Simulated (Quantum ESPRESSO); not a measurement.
# Angle-resolved view of the (110) face of zinc-blende BN (18-atom slab), part 4 of 6

How far below the vacuum do the levels of the (110) face of zinc-blende BN (18-atom slab) lie, and where along the normal do they sit?

Quantum ESPRESSO 7.5; DFT, PBEsol, plane waves, ultrasoft GBRV pseudopotentials, scalar-relativistic.

So far: The structure; Relaxation; Self-consistent run; Planar potential and vacuum level; Projected DOS and spectra.

## (5) Projected DOS and spectra (continued)

Maxima picked by a test of local sharpness, so broad peaks and shoulders can be missing; peaks within 0.45 eV of a curve's cut are left out. Valence peaks, by row:

```
photon energy (eV)  binding energy (eV)  height (% of the maximum within 13 eV)  main shell  its share (%)
              21.2                8.497                                   59.41        N 2p          81.59
              21.2                4.147                                   99.21        N 2p           81.8
              21.2                3.097                                     100        N 2p          83.86
              21.2               0.2971                                   92.53        N 2p          96.14
               100                 15.3                                   45.26        N 2s          83.15
               100                8.447                                   50.22        N 2p          73.33
               100                4.147                                   74.18        N 2p          87.29
               100                3.147                                   73.71        N 2p          89.78
               100               0.2971                                     100        N 2p          91.93
               150                15.35                                   71.61        N 2s          87.84
               150                8.447                                   59.02        N 2p          67.21
               150                4.197                                   80.27        N 2p          84.96
               150                3.147                                   79.38        N 2p          88.29
               150               0.2971                                     100        N 2p          88.28
              1487                15.45                                   349.2        N 2s          95.71
              1487                8.497                                     100        N 2s          45.96
              1487                7.197                                   84.73        N 2s          50.16
              1487                5.247                                   83.26        N 2p          40.93
              1487                3.147                                   67.55        N 2p          59.99
              1487               0.2971                                   82.16        N 2s          51.53
              8048                15.45                                   465.5        N 2s          96.96
              8048                8.497                                     100        N 2s          62.09
              8048                7.247                                   84.18        N 2s          68.59
              8048               0.2971                                   66.17        N 2s          83.36
```

The intensity has structure finer than the step of the table below, so its rows give means over 2 eV, whole bins alone (the curve runs from -20.8 to 1.43 eV). Peaks (eV: height): N K -3.1: 99.9, -0.3: 94.0; N K, E along x -4.3: 98.6; N K, E along y -8.6: 61.1, -3.1: 100, -0.3: 115; N K, E along z -3.1: 104, -0.3: 148; B K -15.4: 58.3, -4.2: 99.9.

Shapes are the site's partial DOS without matrix elements, which overweights lines from ligand s bands. Intensity against emission energy less the core level's binding energy, zero at the valence-band maximum; means over each step; 7 of 8 lines; values in % of the unpolarised maximum:

```
emission energy less the core level's binding energy (eV)   N K  N K, E along x  N K, E along y  N K, E along z   B K  B K, E along x  B K, E along y
                                                      -18  2.59            2.58            2.54            2.66  29.3            31.8            29.8
                                                      -16  3.36            3.22            3.29            3.57  52.2            58.4            53.0
                                                      -14  2.28            2.24            2.18            2.42  28.8            35.1            27.3
                                                      -12  4.06            4.69            4.14            3.34  7.77            9.01            7.46
                                                      -10  25.1            27.7            26.5            21.1  25.1            26.9            23.8
                                                       -8  53.4            59.4            53.0            47.6  45.3            45.1            46.3
                                                       -6  68.5            75.8            65.8            63.8  69.7            71.6            71.2
                                                       -4  92.6            95.5            91.5            90.9  92.7            93.7            89.8
                                                       -2  62.4            63.0            61.7            62.4  47.4            47.8            45.1
                                                        0  35.9            11.3            41.3            55.1  9.61            8.49            9.07
```

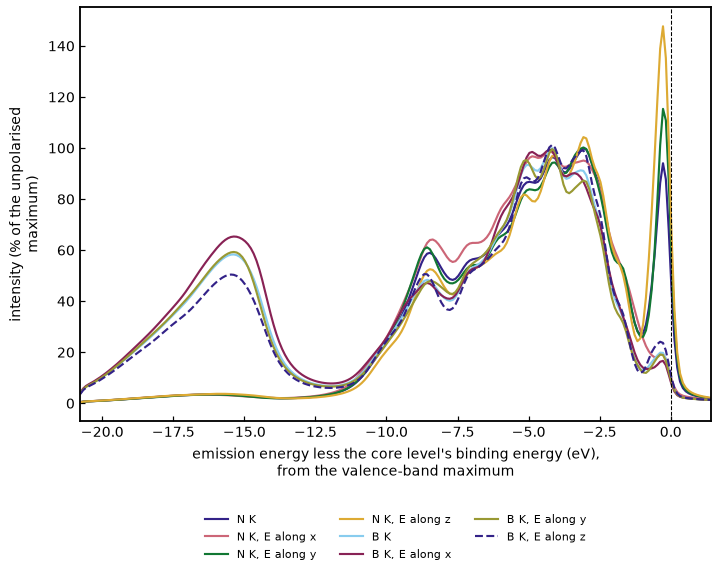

Intensity, plotted against emission energy less the core level's binding energy.

Sums over each group's atoms; left-over states aren't shared out by site. Site centres, by row:

```
       group  element  shell  occupied states  centre of occupied part (eV)  centre up to the window's top (eV)
     layer 1        N     2s            1.242                        -13.46                              -10.82
     layer 1        N     2p            4.206                        -3.802                              -3.246
     layer 1        B     2s           0.6548                        -10.78                               -7.54
     layer 1        B     2p            1.817                        -8.397                              -2.465
     layer 2        B     2s           0.6358                        -11.17                              -9.194
     layer 2        B     2p            1.999                        -8.718                              -4.841
     layer 2        N     2s            1.207                        -15.11                              -12.13
     layer 2        N     2p            4.118                        -5.537                              -4.934
     layer 3        B     2s           0.6484                        -11.19                              -9.497
     layer 3        B     2p            2.007                        -8.867                              -4.112
     layer 3        N     2s            1.213                        -14.89                              -11.73
     layer 3        N     2p            4.118                        -5.314                               -4.81
      middle        B     2s            1.929                        -11.33                              -9.801
      middle        B     2p            6.037                        -8.892                              -4.506
      middle        N     2s              3.6                        -15.17                              -12.04
      middle        N     2p            12.35                         -5.49                              -4.882
other layers        B     2s            1.939                        -11.05                              -8.696
other layers        B     2p            5.823                        -8.669                              -3.711
other layers        N     2s            3.662                        -14.48                              -11.56
other layers        N     2p            12.44                        -4.877                              -4.317
```

Table of broadened DOS, unweighted empty DOS by E, zero at the valence-band maximum; read off at these points:

```
E (eV)  broadened DOS, unweighted empty DOS (states/eV/cell)
  1.50                                                3.4e-5
  2.00                                                0.0182
  2.50                                                 0.225
  3.00                                                 0.576
  3.50                                                 0.668
  4.00                                                  1.49
  4.50                                                  2.49
  4.83                                                  3.32
  5.00                                                  2.80
  5.50                                                  1.06
  6.00                                                  1.29
  6.50                                                  2.34
  7.00                                                  3.21
  7.50                                                  3.43
  8.00                                                  5.27
```

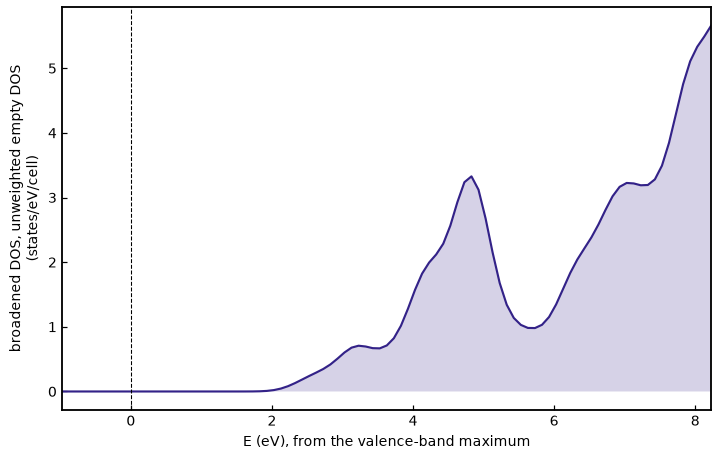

Broadened DOS, unweighted empty DOS against E.

The spectra weight each projected shell by its atomic cross section (Dirac–Hartree–Slater) and angular factor, for linear light with the analyser at 54.7° from the polarisation. Broadening, on top of any smearing of the DOS itself: a Gaussian of 0.45 eV and a Lorentzian of 0.05 eV plus 0.08 times the binding energy (full widths). Each atom is damped by exp[−depth/(λ cos θ)], θ = 60° from the normal, λ from the universal curve. Curves are cut 10 eV under the photon energy, above any shell that the free atom's threshold puts out of reach, or at the lower edge of the window: 11.2 eV at 21.2 eV, 20.8 eV at 100 eV, 20.8 eV at 150 eV, 20.8 eV at 1486.7 eV and 20.8 eV at 8047.8 eV. Dipole terms alone, which is rough above 3 keV; no background, satellites or final-state effects.

Share of each shell in the spectrum's area (%), by photon energy:

```
shell  21.2 eV  100 eV  150 eV  1486.7 eV  8047.8 eV
 N 2s      0.0    24.8    34.0       76.3       87.9
 N 2p     83.7    64.0    54.9       13.1        2.8
 B 2s      2.1     6.6     7.5       10.1        9.2
 B 2p     14.3     4.6     3.5        0.5        0.1
```

Measured cost of this study's runs, whether or not they are used above (PBEsol, BN, 18 atoms, k-mesh 10×8×1, cutoff 544.2 eV), all on 4 MPI ranks of Arm Neoverse V2, shared host:

| program | run | wall time |
| --- | --- | --- |
| Quantum ESPRESSO's pw.x | SCF | 81 s |
| Quantum ESPRESSO's projwfc.x | projections | 1.9 s |

Each time is that of one step. Some steps read the files of earlier runs, which need not all be listed here.

(Continued in part 5 of 6.)

[Logs are printed without paths, hosts, clocks, repeated set-up lines and the standing remarks that a program may print on its own settings, such as how far it seeks lower states.]

[Hosts, paths, dates, database ids (printed as entryN), source tags and the programs' standing remarks are cut or masked in the printed files.]

[Maps of the electrostatic potential energy from the unnamed code leave out the sawtooth potential of an applied field or a dipole correction, so their vacuum need not be flat; work functions include it.]
